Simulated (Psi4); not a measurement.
# U-r2SCAN/def2-SVP (core potential) run of SbClF (SMILES [F][Sb][Cl])

What is the vertical doublet–quartet gap of SbClF at U-r2SCAN/def2-SVP (core potential)? 

Program for the calculation: Psi4 1.11.

4 further runs of the same task are left out: 3 that didn't finish, 1 set aside as unsound or not needed.

### Step 1. The system as given

SbClF has 3 atoms, charge 0, and is taken as a doublet. SMILES: `[F][Sb][Cl]`. The coordinates come from a PBE0-D4/def2-TZVP relaxation.

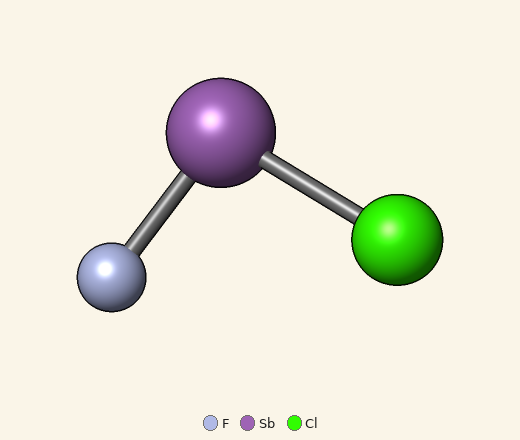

The structure, seen from a chosen angle (fluorine light blue, antimony purple, chlorine green).

### Step 2. The energy at U-r2SCAN/def2-SVP (core potential)

clfsb.inp

```
memory 1600 MB

molecule geom {
  0 2
  F     -0.878700     1.231800    -0.347600
  Sb    -0.600900    -0.658300    -0.367200
  Cl     1.468700    -0.638200     0.701500
  symmetry c1
  no_reorient
  no_com
}

set reference uks
set puream true
set e_convergence 1e-09
set d_convergence 1e-08
set scf_type pk
set dft_radial_points 99
set dft_spherical_points 590
set maxiter 200

e_tot = energy("r2scan/def2-SVP")
print_variables()
```

Launch:

```console
$ psi4 -n 1 clfsb.inp clfsb.out
```

clfsb.out, cut to the lines that bear on the results:

```text
[...]
    !!!  WARNING: ECP capability is in beta. Please check occupations closely.  !!!
[...]
  Running in c1 symmetry.
[...]
  Nuclear repulsion =  171.629092797369253
[...]
  Multiplicity = 2
[...]
  Nalpha       = 25
  Nbeta        = 24
[...]
    Number of basis functions: 58
[...]
   @UKS iter   1:  -800.02744711026867   -1.72027e+00   8.76930e-03 ADIIS/DIIS
[...]
   @UKS iter  13:  -800.13220214232831   -3.18323e-12   8.07306e-09 DIIS
[...]
   @S^2 Observed:                7.539915804E-01
[...]
    Orbital Energies [Eh]
    ---------------------
    Alpha Occupied:
       1A   -101.167850     2A    -24.466868     3A     -9.367994
       4A     -7.116731     5A     -7.110347     6A     -7.109837
       7A     -5.713078     8A     -3.941742     9A     -3.938106
      10A     -3.934512    11A     -1.309253    12A     -1.302295
      13A     -1.299074    14A     -1.297303    15A     -1.296066
      16A     -1.075840    17A     -0.780594    18A     -0.543168
      19A     -0.395475    20A     -0.369944    21A     -0.369915
      22A     -0.317815    23A     -0.312874    24A     -0.299925
      25A     -0.195215
    Alpha Virtual:
[...]
  @UKS Final Energy:  -800.13220214232831
   => Energetics <=
    Nuclear Repulsion Energy =            171.6290927973692533
    One-Electron Energy =               -1536.9271718500187944
    Two-Electron Energy =                 623.3576447673333405
    DFT Exchange-Correlation Energy =     -58.1917678570122092
    Empirical Dispersion Energy =           0.0000000000000000
    VV10 Nonlocal Energy =                  0.0000000000000000
    Total Energy =                       -800.1322021423283104
[...]
 Multipole Moments:
 ------------------------------------------------------------------------------------
     Multipole            Electronic (a.u.)      Nuclear  (a.u.)        Total (a.u.)
 ------------------------------------------------------------------------------------
 L = 1.  Multiply by 2.5417464519 to convert [e a0] to [Debye]
 Dipole X            :         -6.7083080            6.1206339           -0.5876740
 Dipole Y            :         27.2860965          -28.1646671           -0.8785707
 Dipole Z            :         -1.0428925            0.6642387           -0.3786538
 Magnitude           :                                                    1.1227760
[...]
```

It took 48 s on 1 thread of Intel Xeon at 2.50GHz (Skylake/Cascade Lake), shared host; peak memory 0.77 GiB.

### Step 3. The quartet: energy and forces at U-r2SCAN/def2-SVP (core potential)

clfsb.xyz

```xyz
3
ClFSb
F     -0.878700     1.231800    -0.347600
Sb    -0.600900    -0.658300    -0.367200
Cl     1.468700    -0.638200     0.701500
```

job.py

```python
import psi4

psi4.set_memory(1600000000)
psi4.set_num_threads(1)
psi4.set_output_file('clfsb.out', False)

with open('clfsb.xyz') as f:
    atoms = ''.join(f.readlines()[2:])
m = psi4.geometry('0 4\n' + atoms + 'symmetry c1')

psi4.set_options({
    'reference': 'uks',
    'puream': True,
    'e_convergence': 1e-09,
    'd_convergence': 1e-08,
    'scf_type': 'pk',
    'dft_radial_points': 99,
    'dft_spherical_points': 590,
    'maxiter': 200,
})

e_tot, wfn = psi4.gradient('r2scan/def2-SVP', return_wfn=True)
psi4.oeprop(wfn, 'MAYER_INDICES', 'WIBERG_LOWDIN_INDICES', 'LOWDIN_CHARGES', title='R2SCAN')
print('gradient / Eh bohr^-1')
print(e_tot.np.round(6))
print(f'energy = {wfn.energy():.10f} Eh')
```

Launch:

```console
$ python job.py
```

clfsb.out, cut to the lines that bear on the results:

```text
[...]
    !!!  WARNING: ECP capability is in beta. Please check occupations closely.  !!!
[...]
  Running in c1 symmetry.
[...]
  Nuclear repulsion =  171.629092797369196
[...]
  Multiplicity = 4
[...]
  Nalpha       = 26
  Nbeta        = 23
[...]
    Number of basis functions: 58
[...]
   @UKS iter   1:  -799.66136582900049   -1.33481e+00   1.14222e-02 DIIS/ADIIS
[...]
   @UKS iter  17:  -799.94035176062437   -1.13687e-12   5.36382e-09 DIIS
[...]
   @S^2 Observed:                3.756136285E+00
[...]
  @UKS Final Energy:  -799.94035176062437
   => Energetics <=
    Nuclear Repulsion Energy =            171.6290927973691964
    One-Electron Energy =               -1536.0693337520588102
    Two-Electron Energy =                 622.6753688070216413
    DFT Exchange-Correlation Energy =     -58.1754796129563516
    Empirical Dispersion Energy =           0.0000000000000000
    VV10 Nonlocal Energy =                  0.0000000000000000
    Total Energy =                       -799.9403517606243668
[...]
 Multipole Moments:
 ------------------------------------------------------------------------------------
     Multipole            Electronic (a.u.)      Nuclear  (a.u.)        Total (a.u.)
 ------------------------------------------------------------------------------------
 L = 1.  Multiply by 2.5417464519 to convert [e a0] to [Debye]
 Dipole X            :        -30.0680135           30.0452313           -0.0227822
 Dipole Y            :        -14.0988608           13.4444809           -0.6543799
 Dipole Z            :          0.0000000           -0.0000000            0.0000000
 Magnitude           :                                                    0.6547763
[...]
  -Total Gradient:
     Atom            X                  Y                   Z
    ------   -----------------  -----------------  -----------------
       1       -0.009591450628    -0.040375030936    -0.000000000004
       2        0.071744382862     0.053252479826     0.000000000009
       3       -0.061955646993    -0.012662145687    -0.000000000004
[...]
```

The script printed:

```text
gradient / Eh bohr^-1
[[-0.009591 -0.040375 -0.      ]
 [ 0.071744  0.053252  0.      ]
 [-0.061956 -0.012662 -0.      ]]
energy = -799.9403517606 Eh
```

Run time: 70 s. Hardware: 1 thread of Intel Xeon at 2.50GHz (Skylake/Cascade Lake), shared host; peak memory 0.78 GiB.

### Step 4. Outcome

At U-r2SCAN/def2-SVP (core potential):

```
                                        quantity          value
                           doublet: total energy  -800.13220 Eh
                          doublet: dipole moment         2.85 D
     doublet: HOMO energy (highest over α and β)       -5.31 eV
      doublet: LUMO energy (lowest over α and β)       -3.58 eV
                                   doublet: ⟨S²⟩          0.754
                           quartet: total energy  -799.94035 Eh
                          quartet: dipole moment         1.66 D
     quartet: HOMO energy (highest over α and β)       -3.21 eV
                                   quartet: ⟨S²⟩          3.756
               quartet: largest force on an atom     4.594 eV/Å
vertical energy of the quartet above the doublet       5.221 eV
```

At this shape the quartet lies 5.22 eV (120 kcal/mol) above the doublet.
